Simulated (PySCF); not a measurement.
## Run report: C₂H₇GeNO, spin–spin coupling calculation

C₂H₇GeNO, SMILES CC(=O)[NH][GeH3], computed with mPW1PW91/aug-pcSseg-1 indirect spin-spin coupling, non-relativistic, IEF-PCM dichloromethane (PySCF 2.14.0).

The geometry comes from this level: GFN2-xTB. It belongs to a series of runs on one base structure; here: solvent dichloromethane; mPW1PW91/aug-pcSseg-1; level_shift 0.1.

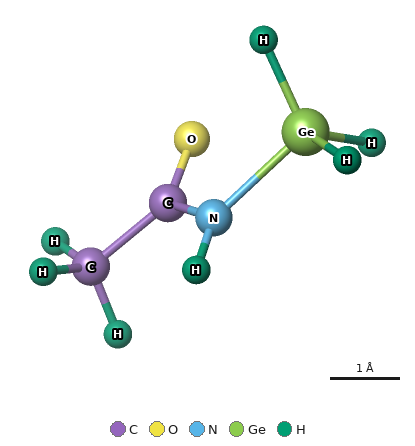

Fig. 1: The structure as given in the input (ball-and-stick view, seen at a tilt). Sticks mark near contacts.

Key numbers:

```tsv
quantity	value
outcome	converged
total energy	−2287.325602 hartree
HOMO	−7.77 eV
LUMO	−0.21 eV
dipole moment	4.25 D
hardware	1 CPU thread, shared host
wall time	49 s
peak memory	0.97 GiB
```

Notes:

Settings chosen away from the usual ones: solvent dichloromethane; mPW1PW91/aug-pcSseg-1; level_shift 0.1. Spin–orbit coupling is left out, which matters for the heavy atoms.

Input:
```
{"job": {"kind": "j", "xc": "mPW1PW91", "basis": "aug-pcSseg-1", "solvent": "dichloromethane", "scf": {"level_shift": 0.1}}, "charge": 0, "multiplicity": 1}
C      2.020565    -0.067311     0.024325
C      0.554532    -0.112166     0.362672
O      0.117375    -0.408778     1.462261
N     -0.332165     0.185188    -0.604538
Ge    -2.062122     0.050887     0.039775
H      2.255049    -0.862249    -0.681579
H      2.273005     0.887335    -0.432320
H      2.607918    -0.208243     0.926937
H     -0.010581     0.432191    -1.527055
H     -2.305969    -1.358051     0.444899
H     -2.871741     0.416482    -1.171651
H     -2.244667     1.044028     1.130247
```

The first line tells a small driver script what to run in PySCF; the rest is the geometry in Å.

Command:
```bash
OMP_NUM_THREADS=1 python <driver script> task.json out
```

Log:
```
final grid: 95264 points
cycle   1  E = -2287.1624313951  dE =  1.186e-02  |g| = 1.144e+00  |ddm| = 6.010e+00
cycle   2  E = -2287.0057983404  dE =  1.566e-01  |g| = 1.456e+00  |ddm| = 2.609e+00
cycle   3  E = -2287.3216624863  dE = -3.159e-01  |g| = 1.649e-01  |ddm| = 1.415e+00
cycle   4  E = -2287.3251149570  dE = -3.452e-03  |g| = 5.808e-02  |ddm| = 2.411e-01
cycle   5  E = -2287.3255735476  dE = -4.586e-04  |g| = 1.151e-02  |ddm| = 6.693e-02
cycle   6  E = -2287.3255981656  dE = -2.462e-05  |g| = 4.131e-03  |ddm| = 1.829e-02
cycle   7  E = -2287.3256014377  dE = -3.272e-06  |g| = 6.811e-04  |ddm| = 6.067e-03
cycle   8  E = -2287.3256015533  dE = -1.156e-07  |g| = 2.434e-04  |ddm| = 1.791e-03
cycle   9  E = -2287.3256015664  dE = -1.304e-08  |g| = 5.926e-05  |ddm| = 5.186e-04
cycle  10  E = -2287.3256015674  dE = -1.080e-09  |g| = 9.169e-06  |ddm| = 1.840e-04
cycle  11  E = -2287.3256015675  dE = -7.094e-11  |g| = 5.251e-06  |ddm| = 5.917e-05
level shift removed, Fock matrix diagonalised once more
converged SCF energy = -2287.3256015675

Indirect spin-spin couplings (Hz)
  i      j    bonds     total        FC       PSO       DSO        SD
  0 C    1 C    1     66.621    67.877    -1.559     0.303         -
  0 C    2 O    2     -2.787    -3.869     1.055     0.027         -
  0 C    3 N    2     -5.716    -5.984     0.271    -0.013     0.011
  0 C    5 H    1    146.464   144.423     1.336     0.704         -
  0 C    6 H    1    146.239   144.225     1.309     0.705         -
  0 C    7 H    1    150.603   148.756     1.148     0.698         -
  0 C    8 H    3      0.283     0.263    -0.107     0.127         -
  0 C   10 H    4     -0.397    -0.206     0.226    -0.417         -
  1 C    2 O    1      4.111    -8.929    13.191    -0.152         -
  1 C    3 N    1    -20.957   -24.716     4.066    -0.172    -0.136
  1 C    5 H    2     -5.425    -5.515    -0.076     0.165         -
  1 C    6 H    2     -4.967    -4.953    -0.161     0.148         -
  1 C    7 H    2     -6.172    -5.915    -0.370     0.113         -
  1 C    8 H    2      0.895     2.247    -1.085    -0.267         -
  1 C    9 H    3      0.420     0.674    -0.116    -0.138         -
  1 C   10 H    3      2.209     2.768     0.265    -0.823         -
  1 C   11 H    3      0.417     0.674    -0.115    -0.142         -
  2 O    3 N    2      3.354     4.475    -1.912     0.001     0.790
  2 O    5 H    3     -1.693    -1.882    -0.013     0.202         -
  2 O    6 H    3     -2.011    -2.307     0.055     0.241         -
  2 O    7 H    3     -0.685    -1.030     0.372    -0.026         -
  2 O    8 H    3     -2.499    -3.554     0.628     0.427         -
  2 O    9 H    4     -2.022    -2.007     0.140    -0.155         -
  2 O   10 H    4     -3.269    -3.744    -0.081     0.557         -
  2 O   11 H    4     -2.065    -2.051     0.141    -0.156         -
  3 N    5 H    3     -0.270    -0.272     0.030    -0.039     0.011
  3 N    6 H    3     -0.125    -0.142     0.061    -0.070     0.025
  3 N    7 H    3     -1.985    -1.987    -0.133     0.150    -0.015
  3 N    8 H    1    -86.707   -83.735    -1.996    -0.591    -0.384
  3 N    9 H    2     -0.502    -0.683    -0.074     0.247     0.008
  3 N   10 H    2     -5.919    -6.066     0.010     0.135     0.002
  3 N   11 H    2     -0.493    -0.677    -0.076     0.251     0.008
  5 H    6 H    2    -17.075   -17.082     2.534    -2.527         -
  5 H    7 H    2    -15.192   -15.158     2.559    -2.594         -
  5 H    9 H    5      0.614     0.719     0.407    -0.512         -
  5 H   10 H    5     -0.523     0.032     0.638    -1.194         -
  6 H    7 H    2    -13.959   -13.915     2.598    -2.642         -
  6 H    9 H    5     -0.313     0.245     0.965    -1.524         -
  6 H   10 H    5     -0.369     0.137     0.594    -1.100         -
  6 H   11 H    5      0.363     0.547     0.489    -0.673         -
  7 H    8 H    4      0.466     0.534     1.630    -1.697         -
  7 H    9 H    5     -0.246    -0.057     0.756    -0.945         -
  7 H   10 H    5     -0.267     0.509     0.969    -1.745         -
  7 H   11 H    5     -0.188    -0.043     0.686    -0.831         -
  8 H    9 H    3     -0.238     1.379     1.688    -3.305         -
  8 H   10 H    3      0.236     0.056     0.092     0.088         -
  8 H   11 H    3     -0.218     1.425     1.702    -3.345         -
  9 H   10 H    2      6.626    10.482     1.280    -5.136         -
  9 H   11 H    2      8.099    12.482     1.389    -5.772         -
 10 H   11 H    2      6.783    10.645     1.283    -5.145         -
```

Hardware used: one thread of Arm Neoverse V1. The machine was shared with other jobs.
